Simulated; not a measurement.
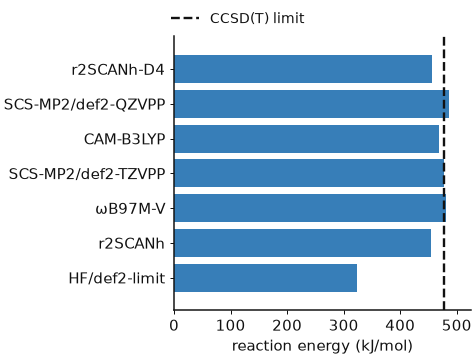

Electronic reaction energy of C₂H₈AlB ([BH2][Al]([CH3])[CH3]) → CH₆AlB ([BH2][AlH][CH3]) + CH₂ ([CH2]) [triplet] (SMILES in brackets) at several levels (functionals in def2-TZVPP unless a basis is named), isolated molecules at PBE0-D4 triple-zeta geometries, minima by their frequencies, no zero-point or thermal terms. The line is frozen-core CCSD(T) at the basis limit (MP2 extrapolated from triple and quadruple zeta, plus CCSD(T) less MP2 in a smaller set). No dispersion term is added to CAM-B3LYP and r2SCANh. The distance of SCS-MP2/def2-QZVPP and SCS-MP2/def2-TZVPP to the limit includes basis error. The limit lies 12.8 kJ/mol from CCSD(T)/def2-TZVPP, so the line itself is uncertain by a part of that.

> Which level comes closest to the line (CCSD(T) limit), and which misses most?

Closest SCS-MP2/def2-TZVPP (477.3 kJ/mol), against 478.1 kJ/mol; farthest HF/def2-limit (322.8 kJ/mol).

> Give the values.

| level | kJ/mol | less CCSD(T) limit |
| --- | --- | --- |
| r2SCANh-D4 | 455.7 | −22.4 |
| SCS-MP2/def2-QZVPP | 486.1 | 8.1 |
| CAM-B3LYP | 468.1 | −10.0 |
| SCS-MP2/def2-TZVPP | 477.3 | −0.8 |
| ωB97M-V | 480.7 | 2.6 |
| r2SCANh | 454.0 | −24.1 |
| HF/def2-limit | 322.8 | −155.3 |
| CCSD(T) limit | 478.1 | 0.0 |

Known limits of this run: other spin states of the triplet species weren't compared here.
